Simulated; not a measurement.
Field-gradient calculation, with input and output: MgCl₂O₈ (part 2 of 2)

The same run, continued: MgCl₂O₈ (P2₁/c, 22 atoms in the cell); DFT, PBE, plane-wave PAW, default files, scalar-relativistic, no spin polarisation; cutoff 420 eV, 5×3×3 k-mesh, Fermi–Dirac smearing of 0.02 eV. Its volume is 0.95 times that of the source entry. It belongs to a series of runs on one base structure; here: volume scaled by 0.95.

Geometry of the input (Å; fractional positions):
```
4.7747  0.0000  0.0000
0.0000  8.2745  0.0000
-3.7250  0.0000  6.7841
Mg 0.0000  0.0000  0.0000
Mg -0.0000  0.5000  0.5000
Cl 0.3088  0.3310  0.2478
Cl 0.6912  0.8310  0.2522
Cl 0.6912  0.6690  0.7522
Cl 0.3088  0.1690  0.7478
O  0.2793  0.1594  0.2135
O  0.7207  0.6594  0.2865
O  0.7207  0.8406  0.7865
O  0.2793  0.3406  0.7135
O  0.0543  0.3810  0.2862
O  0.9457  0.8810  0.2138
O  0.9457  0.6190  0.7138
O  0.0543  0.1190  0.7862
O  0.6095  0.3559  0.4267
O  0.3905  0.8559  0.0733
O  0.3905  0.6441  0.5733
O  0.6095  0.1441  0.9267
O  0.2967  0.4144  0.0870
O  0.7033  0.9144  0.4130
O  0.7033  0.5856  0.9130
O  0.2967  0.0856  0.5870
```

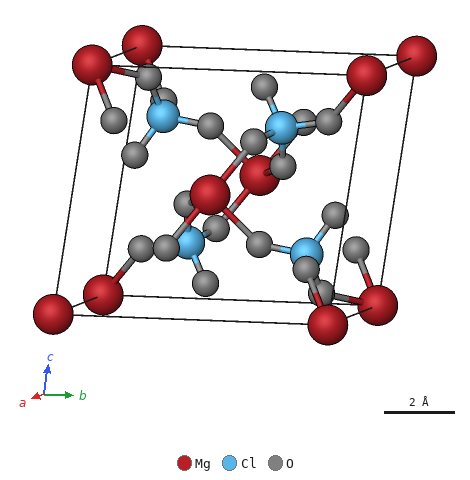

**Figure 1.** The input geometry (ball-and-stick view of the cell of the calculation, seen slightly off an axis).

Log, continued
```
--- PAW observables at the nuclei: V_zz in 10²¹ V/m², potentials from the cell's mean, atoms counted from 1 ---
  atom   1  Mg V_zz =    -0.207980   η = 0.4101   by run symmetry: allowed   C_q = -1.0028 MHz
            electrostatic potential = -1099.129784 V   contact ρ = 7795.284702 e/Å³
  atom   2  Mg V_zz =    -0.207980   η = 0.4101   by run symmetry: allowed   C_q = -1.0028 MHz
            electrostatic potential = -1099.129784 V   contact ρ = 7795.284702 e/Å³
  atom   3  Cl V_zz =    -2.348029   η = 0.5441   by run symmetry: allowed   C_q = +4.6056 MHz
            electrostatic potential = -1762.886402 V   contact ρ = 24085.925133 e/Å³
  atom   4  Cl V_zz =    -2.348029   η = 0.5441   by run symmetry: allowed   C_q = +4.6056 MHz
            electrostatic potential = -1762.886402 V   contact ρ = 24085.925133 e/Å³
  atom   5  Cl V_zz =    -2.348029   η = 0.5441   by run symmetry: allowed   C_q = +4.6056 MHz
            electrostatic potential = -1762.886402 V   contact ρ = 24085.925133 e/Å³
  atom   6  Cl V_zz =    -2.348029   η = 0.5441   by run symmetry: allowed   C_q = +4.6056 MHz
            electrostatic potential = -1762.886402 V   contact ρ = 24085.925133 e/Å³
  atom   7  O  V_zz =   +18.828146   η = 0.0788   by run symmetry: allowed   C_q = -11.6456 MHz
            electrostatic potential = -618.234756 V   contact ρ = 2158.576673 e/Å³
  atom   8  O  V_zz =   +18.828146   η = 0.0788   by run symmetry: allowed   C_q = -11.6456 MHz
            electrostatic potential = -618.234756 V   contact ρ = 2158.576673 e/Å³
  atom   9  O  V_zz =   +18.828146   η = 0.0788   by run symmetry: allowed   C_q = -11.6456 MHz
            electrostatic potential = -618.234756 V   contact ρ = 2158.576673 e/Å³
  atom  10  O  V_zz =   +18.828146   η = 0.0788   by run symmetry: allowed   C_q = -11.6456 MHz
            electrostatic potential = -618.234756 V   contact ρ = 2158.576673 e/Å³
  atom  11  O  V_zz =   +18.856958   η = 0.0891   by run symmetry: allowed   C_q = -11.6634 MHz
            electrostatic potential = -618.214686 V   contact ρ = 2158.667295 e/Å³
  atom  12  O  V_zz =   +18.856958   η = 0.0891   by run symmetry: allowed   C_q = -11.6634 MHz
            electrostatic potential = -618.214686 V   contact ρ = 2158.667295 e/Å³
  atom  13  O  V_zz =   +18.856958   η = 0.0891   by run symmetry: allowed   C_q = -11.6634 MHz
            electrostatic potential = -618.214686 V   contact ρ = 2158.667295 e/Å³
  atom  14  O  V_zz =   +18.856958   η = 0.0891   by run symmetry: allowed   C_q = -11.6634 MHz
            electrostatic potential = -618.214686 V   contact ρ = 2158.667295 e/Å³
  atom  15  O  V_zz =   +19.081215   η = 0.0438   by run symmetry: allowed   C_q = -11.8021 MHz
            electrostatic potential = -618.167708 V   contact ρ = 2158.682209 e/Å³
  atom  16  O  V_zz =   +19.081215   η = 0.0438   by run symmetry: allowed   C_q = -11.8021 MHz
            electrostatic potential = -618.167708 V   contact ρ = 2158.682209 e/Å³
  atom  17  O  V_zz =   +19.081215   η = 0.0438   by run symmetry: allowed   C_q = -11.8021 MHz
            electrostatic potential = -618.167708 V   contact ρ = 2158.682209 e/Å³
  atom  18  O  V_zz =   +19.081215   η = 0.0438   by run symmetry: allowed   C_q = -11.8021 MHz
            electrostatic potential = -618.167708 V   contact ρ = 2158.682209 e/Å³
  atom  19  O  V_zz =   +17.054891   η = 0.0336   by run symmetry: allowed   C_q = -10.5488 MHz
            electrostatic potential = -618.517214 V   contact ρ = 2161.490615 e/Å³
  atom  20  O  V_zz =   +17.054891   η = 0.0336   by run symmetry: allowed   C_q = -10.5488 MHz
            electrostatic potential = -618.517214 V   contact ρ = 2161.490615 e/Å³
  atom  21  O  V_zz =   +17.054891   η = 0.0336   by run symmetry: allowed   C_q = -10.5488 MHz
            electrostatic potential = -618.517214 V   contact ρ = 2161.490615 e/Å³
  atom  22  O  V_zz =   +17.054891   η = 0.0336   by run symmetry: allowed   C_q = -10.5488 MHz
            electrostatic potential = -618.517214 V   contact ρ = 2161.490615 e/Å³
--- Band table (eV; the first three rows and the last of 16) ---
  k-point 0: bands = ["-70.1348", "-70.1348", "-36.9036", "-36.9035", "-36.8959", "-36.8959", "-36.8884", "-36.8883", "-23.8427", "-23.7830", "-23.7582", "-23.7540", "-17.6105", "-17.5240", "-17.5221", "-17.4969", "-17.4372", "-17.2616", "-17.2539", "-17.2031", "-17.1885", "-17.1747", "-17.1475", "-17.1409", "-8.0635", "-7.2439", "-7.1137", "-6.9930", "-5.2344", "-5.0697", "-4.8908", "-4.8162", "-4.7866", "-4.7360", "-4.7324", "-4.5227", "-4.3177", "-4.0424", "-3.9190", "-3.9011", "-1.2756", "-1.0277", "-0.9239", "-0.8957", "-0.8906", "-0.8361", "-0.4112", "-0.3907", "-0.3252", "-0.2770", "-0.2678", "-0.2582", "-0.0323", "0.0641", "0.1299", "0.2702", "0.5039", "0.5589", "0.6163", "0.6598", "1.8603", "1.9538", "2.0419", "2.0456", "2.0779", "2.1674", "2.3436", "2.3658", "2.4130", "2.5952", "2.6285", "2.7336", "8.9840", "10.1895", "10.2441", "10.2475", "10.2974", "10.3581", "10.5765", "10.7016", "10.8054", "10.9254", "11.0183", "11.1788", "11.2061", "11.4047", "11.4470", "11.4826", "12.6929", "13.1729", "13.3411", "13.9296", "14.4185", "15.2976"]
  k-point 1: bands = ["-70.1348", "-70.1348", "-36.9036", "-36.9035", "-36.8959", "-36.8959", "-36.8884", "-36.8884", "-23.8220", "-23.7798", "-23.7757", "-23.7611", "-17.5885", "-17.5525", "-17.5346", "-17.5074", "-17.3727", "-17.2910", "-17.2432", "-17.2185", "-17.1765", "-17.1682", "-17.1569", "-17.1509", "-7.8860", "-7.4868", "-7.0814", "-7.0144", "-5.1982", "-5.1262", "-4.8743", "-4.8286", "-4.7795", "-4.7606", "-4.6688", "-4.5617", "-4.2038", "-4.0229", "-3.9936", "-3.9122", "-1.2119", "-1.1580", "-0.9223", "-0.8095", "-0.7639", "-0.6389", "-0.5719", "-0.4870", "-0.3512", "-0.2970", "-0.2004", "-0.0330", "0.0366", "0.1308", "0.1942", "0.2092", "0.2480", "0.4212", "0.5434", "0.5982", "1.8796", "1.9680", "2.0234", "2.0807", "2.1597", "2.1765", "2.1992", "2.2936", "2.4904", "2.6025", "2.6271", "2.6901", "9.3614", "9.9492", "10.3268", "10.3445", "10.3475", "10.4625", "10.5602", "10.6690", "10.7908", "10.8966", "11.0828", "11.1253", "11.3288", "11.4214", "11.4577", "11.4910", "12.5427", "12.7240", "13.5744", "14.0790", "14.3844", "15.0384"]
  k-point 2: bands = ["-70.1348", "-70.1348", "-36.9036", "-36.9035", "-36.8959", "-36.8959", "-36.8884", "-36.8884", "-23.8297", "-23.8009", "-23.7554", "-23.7523", "-17.5943", "-17.5592", "-17.4991", "-17.4943", "-17.3932", "-17.3005", "-17.2493", "-17.2210", "-17.1867", "-17.1799", "-17.1447", "-17.1412", "-7.8797", "-7.4474", "-7.1471", "-6.9807", "-5.1586", "-4.9988", "-4.9933", "-4.8603", "-4.7506", "-4.7486", "-4.7089", "-4.5869", "-4.2510", "-4.1169", "-3.9127", "-3.9011", "-1.1612", "-1.0710", "-0.8959", "-0.8081", "-0.7634", "-0.6310", "-0.6011", "-0.4937", "-0.4925", "-0.3167", "-0.2127", "-0.0789", "-0.0240", "0.0567", "0.1454", "0.3150", "0.3867", "0.5050", "0.5386", "0.5857", "1.8847", "1.9350", "2.0726", "2.1552", "2.1877", "2.2527", "2.3129", "2.3465", "2.3732", "2.5009", "2.5791", "2.6385", "9.3295", "9.9534", "10.2310", "10.2378", "10.2990", "10.3640", "10.5463", "10.6759", "10.8273", "10.9680", "10.9754", "11.1156", "11.3209", "11.3551", "11.3933", "11.4770", "12.7796", "13.0254", "13.4315", "13.9394", "14.6057", "15.1353"]
  k-point 15: bands = ["-70.1348", "-70.1348", "-36.9035", "-36.9035", "-36.8960", "-36.8960", "-36.8884", "-36.8884", "-23.7949", "-23.7798", "-23.7607", "-23.7536", "-17.5777", "-17.5523", "-17.5343", "-17.5131", "-17.3547", "-17.3177", "-17.2801", "-17.2632", "-17.2325", "-17.2245", "-17.1854", "-17.1809", "-7.3456", "-7.1421", "-6.9817", "-6.9628", "-5.3964", "-5.3144", "-4.8709", "-4.8609", "-4.7460", "-4.7096", "-4.5620", "-4.5168", "-4.1454", "-4.0642", "-3.9206", "-3.8814", "-1.1341", "-1.0378", "-1.0025", "-0.8626", "-0.7228", "-0.6956", "-0.5705", "-0.5280", "-0.4954", "-0.4534", "-0.3181", "-0.2962", "-0.2175", "-0.1117", "0.0181", "0.1700", "0.1778", "0.2519", "0.4295", "0.4733", "1.9899", "2.0204", "2.1418", "2.1767", "2.2292", "2.2510", "2.3871", "2.3938", "2.4381", "2.4821", "2.5658", "2.6280", "10.0615", "10.1837", "10.2386", "10.3012", "10.5272", "10.5928", "10.6447", "10.7041", "10.8159", "10.9126", "11.0414", "11.0876", "11.1672", "11.1871", "11.4072", "11.4420", "12.9790", "13.3007", "13.9394", "14.0074", "14.5752", "14.7726"]
--- Löwdin populations: 22 sites ---
  site symbol       q [e]
     0     Mg      8.3895
     1     Mg      8.3895
     2     Cl      4.2484
     3     Cl      4.2484
     4     Cl      4.2484
     5     Cl      4.2484
     6      O      6.7341
     7      O      6.7341
     8      O      6.7341
     9      O      6.7341
    10      O      6.7378
    11      O      6.7378
    12      O      6.7378
    13      O      6.7378
    14      O      6.7519
    15      O      6.7519
    16      O      6.7519
    17      O      6.7519
    18      O      6.5815
    19      O      6.5815
    20      O      6.5815
    21      O      6.5815
  spilling = 0.020876 (of n_electrons = 144.000000)
```

File populations.tsv
```
# site	symbol	l	j	q
# orbitals = lowdin
# n_electrons = 144.000000
# spilling = 0.020876
0	Mg	0_2S	-	1.998635
0	Mg	0_3S	-	0.391113
0	Mg	1_2P	-	5.999711
1	Mg	0_2S	-	1.998635
1	Mg	0_3S	-	0.391113
1	Mg	1_2P	-	5.999711
2	Cl	0_3S	-	1.206603
2	Cl	1_3P	-	3.041801
3	Cl	0_3S	-	1.206603
3	Cl	1_3P	-	3.041801
4	Cl	0_3S	-	1.206603
4	Cl	1_3P	-	3.041801
5	Cl	0_3S	-	1.206603
5	Cl	1_3P	-	3.041801
6	O	0_2S	-	1.796087
6	O	1_2P	-	4.938001
7	O	0_2S	-	1.796087
7	O	1_2P	-	4.938001
8	O	0_2S	-	1.796087
8	O	1_2P	-	4.938001
9	O	0_2S	-	1.796087
9	O	1_2P	-	4.938001
10	O	0_2S	-	1.799513
10	O	1_2P	-	4.938311
11	O	0_2S	-	1.799513
11	O	1_2P	-	4.938311
12	O	0_2S	-	1.799513
12	O	1_2P	-	4.938311
13	O	0_2S	-	1.799513
13	O	1_2P	-	4.938311
14	O	0_2S	-	1.803486
14	O	1_2P	-	4.948394
15	O	0_2S	-	1.803486
15	O	1_2P	-	4.948394
16	O	0_2S	-	1.803486
16	O	1_2P	-	4.948394
17	O	0_2S	-	1.803486
17	O	1_2P	-	4.948394
18	O	0_2S	-	1.824323
18	O	1_2P	-	4.757217
19	O	0_2S	-	1.824323
19	O	1_2P	-	4.757217
20	O	0_2S	-	1.824323
20	O	1_2P	-	4.757217
21	O	0_2S	-	1.824323
21	O	1_2P	-	4.757217
```

Summary

| quantity | value |
| --- | --- |
| outcome | converged |
| space group (tolerance 0.01 Å) | P2₁/c (14) |
| electrons treated | 144 |
| free energy | −17213.5637 eV |
| Fermi energy | 5.886 eV |
| gap on the k-point mesh | 6.22 eV |
| pressure | 10.31 GPa |
| field gradient V_zz (10²¹ V/m²) | Mg −0.21, Mg −0.21, Cl −2.35, Cl −2.35, Cl −2.35, Cl −2.35, O 18.83, O 18.83 (the first 8 of 22 sites) |
| largest force (length of the vector) | 1.463 eV/Å |
| hardware | 2 threads of Arm Neoverse N1, 54 GiB of memory available, shared host |
| wall time | 41 s (CPU time 80 s) |
| peak memory | 0.76 GiB |

Remarks

The cell is under a pressure of 10.3 GPa at this level, so it is not at its volume of zero pressure.
